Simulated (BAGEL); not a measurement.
# C2H7Al (AlMe2H): B3LYP/def2-SVPD (density fitting with qzvpp-jkfit)

What is the energy change on altering one bond length of C2H7Al (AlMe2H) at B3LYP/def2-SVPD (density fitting with qzvpp-jkfit)? 

The results are computed with BAGEL 1.2.2.

## Step 1: The system as given

The species is C2H7Al (10 atoms), meant as a singlet with charge 0. SMILES: `[H][Al]([CH3])[CH3]`. The shape comes from GFN2-xTB, which is rough for such elements, and wasn't checked as a minimum.

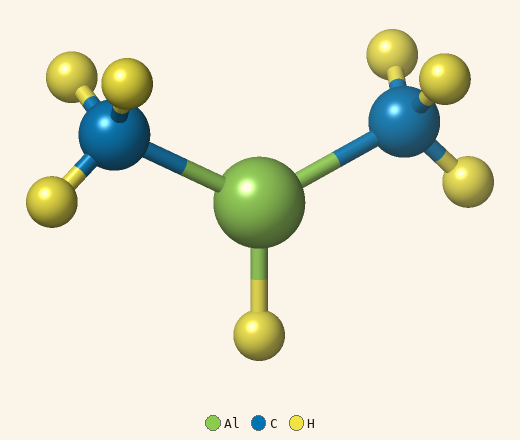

Viewed from a chosen angle; aluminium green, carbon blue, hydrogen yellow.

## Step 2: A single-point energy at B3LYP/def2-SVPD (density fitting with qzvpp-jkfit)

input.json reads:

```json
{ "bagel" : [

{
  "title" : "molecule",
  "basis" : "def2-svpd.json",
  "df_basis" : "qzvpp-jkfit",
  "angstrom" : true,
  "geometry" : [
    { "atom" : "Al", "xyz" : [      -0.328150,      -0.559670,      -0.003950 ] },
    { "atom" : "C", "xyz" : [       1.655670,      -0.712600,      -0.001960 ] },
    { "atom" : "H", "xyz" : [       2.116600,      -0.290830,       0.899490 ] },
    { "atom" : "H", "xyz" : [       2.130080,      -0.202200,      -0.848360 ] },
    { "atom" : "H", "xyz" : [       1.972350,      -1.761810,      -0.051500 ] },
    { "atom" : "C", "xyz" : [      -1.428840,       1.097750,       0.002520 ] },
    { "atom" : "H", "xyz" : [      -1.312950,       1.697900,      -0.907600 ] },
    { "atom" : "H", "xyz" : [      -1.192160,       1.769420,       0.836240 ] },
    { "atom" : "H", "xyz" : [      -2.496880,       0.860620,       0.084490 ] },
    { "atom" : "H", "xyz" : [      -1.115730,      -1.898580,      -0.009390 ] }
  ]
},

{ "title" : "ks", "xc_func" : "b3lyp" },

{ "title" : "print", "file" : "orbitals.molden", "orbitals" : true }

]}
```

The basis set def2-SVPD is read from a file made from the Basis Set Exchange's data (not shown).

On the command line:

```console
$ BAGEL_NUM_THREADS=1 BAGEL input.json > input.out
```

The program printed:

```text
* using 1 threads per process

  ===============================================================
  ===============================================================

  *** Geometry ***

  { "atom" : "Al", "xyz" : [     -0.620114,     -1.057623,     -0.007464 ] },
  { "atom" : "C", "xyz" : [      3.128763,     -1.346619,     -0.003704 ] },
  { "atom" : "H", "xyz" : [      3.999794,     -0.549589,      1.699790 ] },
  { "atom" : "H", "xyz" : [      4.025268,     -0.382103,     -1.603168 ] },
  { "atom" : "H", "xyz" : [      3.727201,     -3.329338,     -0.097321 ] },
  { "atom" : "C", "xyz" : [     -2.700116,      2.074447,      0.004762 ] },
  { "atom" : "H", "xyz" : [     -2.481116,      3.208566,     -1.715115 ] },
  { "atom" : "H", "xyz" : [     -2.252856,      3.343719,      1.580265 ] },
  { "atom" : "H", "xyz" : [     -4.718419,      1.626336,      0.159663 ] },
  { "atom" : "H", "xyz" : [     -2.108424,     -3.587796,     -0.017745 ] },

  Number of auxiliary basis functions:      404

  Since a DF basis is specified, we compute 2- and 3-index integrals:
    o Being stored without compression. Storage requirement is 0.047 GB

  Number of basis functions:      120
  Number of electrons      :       32

    * METHOD: MOLECULE                             0.18

  *** Kohn-Sham DFT ***

    * Removing 17265 points whose weight is below 1.00e-10
    * Grid points: 131795

  === Nuclear Repulsion ===
    94.9802290514

       - DIIS with orbital gradients will be used.

  === KS iteration (b3lyp / def2-svpd.json) ===
      0       -302.92251546          0.08304204           0.53
      1       -262.02182806          0.12873785           0.51
      2       -286.27185265          0.09392869           0.51
      3       -313.35840310          0.08691712           0.51
      4       -322.46223601          0.01884564           0.51
      5       -322.59582127          0.01657338           0.51
      6       -322.73072175          0.00496484           0.51
      7       -322.74407493          0.00311457           0.51
      8       -322.74872987          0.00067283           0.51
      9       -322.74895237          0.00024934           0.51
     10       -322.74898114          0.00001989           0.51
     11       -322.74898133          0.00000788           0.52
     12       -322.74898137          0.00000049           0.51
     13       -322.74898137          0.00000027           0.51
     14       -322.74898137          0.00000008           0.51
     15       -322.74898137          0.00000003           0.51
     16       -322.74898137          0.00000001           0.51
    * SCF iteration converged.

    * Permanent dipole moment:
           (   -0.146255,    -0.248075,    -0.001358) a.u.

    * METHOD: KS                                   9.50

    * METHOD: PRINT                                0.02

  ===============================================================
```

Run time: 9.9 s. Hardware: 1 thread of Arm Neoverse V2, shared host; peak memory 0.69 GiB.

## Step 3: The distorted shape, same level

input.json reads:

```json
{ "bagel": [

{
  "title": "molecule",
  "basis": "def2-svpd.json",
  "df_basis": "qzvpp-jkfit",
  "angstrom": "true",
  "geometry": [
    { "atom": "Al", "xyz": [      -0.362915,      -0.739703,       0.269067 ] },
    { "atom": "C", "xyz": [       1.620905,      -0.892633,       0.271057 ] },
    { "atom": "H", "xyz": [       2.081835,      -0.470863,       1.172507 ] },
    { "atom": "H", "xyz": [       2.095315,      -0.382233,      -0.575343 ] },
    { "atom": "H", "xyz": [       1.937585,      -1.941843,       0.221517 ] },
    { "atom": "C", "xyz": [      -1.463605,       0.917717,       0.275537 ] },
    { "atom": "H", "xyz": [      -1.312950,       1.697900,      -0.907600 ] },
    { "atom": "H", "xyz": [      -1.226925,       1.589387,       1.109257 ] },
    { "atom": "H", "xyz": [      -2.531645,       0.680587,       0.357507 ] },
    { "atom": "H", "xyz": [      -1.150495,      -2.078613,       0.263627 ] }
  ]
},

{
  "title": "ks",
  "xc_func": "b3lyp"
},

{
  "title": "print",
  "file": "orbitals.molden",
  "orbitals": "true"
}

]}
```

The basis set def2-SVPD is read from a file made from the Basis Set Exchange's data (not shown).

On the command line:

```console
$ BAGEL_NUM_THREADS=1 BAGEL input.json > input.out
```

The program printed:

```text
* using 1 threads per process

  ===============================================================
  ===============================================================

  *** Geometry ***

  { "atom" : "Al", "xyz" : [     -0.685810,     -1.397836,      0.508463 ] },
  { "atom" : "C", "xyz" : [      3.063067,     -1.686832,      0.512223 ] },
  { "atom" : "H", "xyz" : [      3.934098,     -0.889802,      2.215717 ] },
  { "atom" : "H", "xyz" : [      3.959571,     -0.722316,     -1.087241 ] },
  { "atom" : "H", "xyz" : [      3.661505,     -3.669551,      0.418606 ] },
  { "atom" : "C", "xyz" : [     -2.765813,      1.734234,      0.520689 ] },
  { "atom" : "H", "xyz" : [     -2.481116,      3.208566,     -1.715115 ] },
  { "atom" : "H", "xyz" : [     -2.318552,      3.003506,      2.096192 ] },
  { "atom" : "H", "xyz" : [     -4.784116,      1.286123,      0.675590 ] },
  { "atom" : "H", "xyz" : [     -2.174120,     -3.928009,      0.498183 ] },

  Number of auxiliary basis functions:      404

  Since a DF basis is specified, we compute 2- and 3-index integrals:
    o Being stored without compression. Storage requirement is 0.047 GB

  Number of basis functions:      120
  Number of electrons      :       32

    * METHOD: MOLECULE                             0.18

  *** Kohn-Sham DFT ***

    * Removing 16871 points whose weight is below 1.00e-10
    * Grid points: 132189

  === Nuclear Repulsion ===
    93.9559712279

       - DIIS with orbital gradients will be used.

  === KS iteration (b3lyp / def2-svpd.json) ===
      0       -302.37104569          0.08214859           0.53
      1       -255.44653850          0.14141352           0.51
      2       -296.17631925          0.09159667           0.51
      3       -312.02927646          0.08375037           0.51
      4       -321.22940318          0.04929461           0.52
      5       -322.42889511          0.02127512           0.51
      6       -322.64665036          0.01002765           0.51
      7       -322.68978473          0.00688041           0.50
      8       -322.71192668          0.00214295           0.51
      9       -322.71433724          0.00059637           0.51
     10       -322.71452829          0.00012151           0.51
     11       -322.71453519          0.00001483           0.51
     12       -322.71453531          0.00000522           0.51
     13       -322.71453532          0.00000292           0.51
     14       -322.71453533          0.00000071           0.52
     15       -322.71453533          0.00000018           0.51
     16       -322.71453533          0.00000003           0.51
     17       -322.71453533          0.00000002           0.51
     18       -322.71453533          0.00000000           0.51
    * SCF iteration converged.

    * Permanent dipole moment:
           (   -0.139726,    -0.177148,    -0.093207) a.u.

    * METHOD: KS                                  10.52

    * METHOD: PRINT                                0.02

  ===============================================================
```

Wall time 11 s (1 thread of Arm Neoverse V2, shared host); peak memory 0.69 GiB.

## Step 4: What came out

Level: B3LYP/def2-SVPD (density fitting with qzvpp-jkfit).

```
                                                         quantity          value
                                        first shape: total energy  -322.74898 Eh
                                       first shape: dipole moment         0.73 D
                                         first shape: HOMO energy       -7.65 eV
                                         first shape: LUMO energy       -1.16 eV
                                       first shape: HOMO–LUMO gap        6.49 eV
                                    distorted shape: total energy  -322.71454 Eh
                                   distorted shape: dipole moment         0.62 D
                                     distorted shape: HOMO energy       -7.70 eV
                                     distorted shape: LUMO energy       -1.27 eV
                                   distorted shape: HOMO–LUMO gap        6.43 eV
energy change with the C6–H7 bond stretched from 1.096 to 1.425 Å       0.937 eV
```

With the C6–H7 bond stretched from 1.096 to 1.425 Å the energy rises by 0.94 eV (90.4 kJ/mol). The first shape isn't relaxed at this level, so the change isn't measured from a minimum.
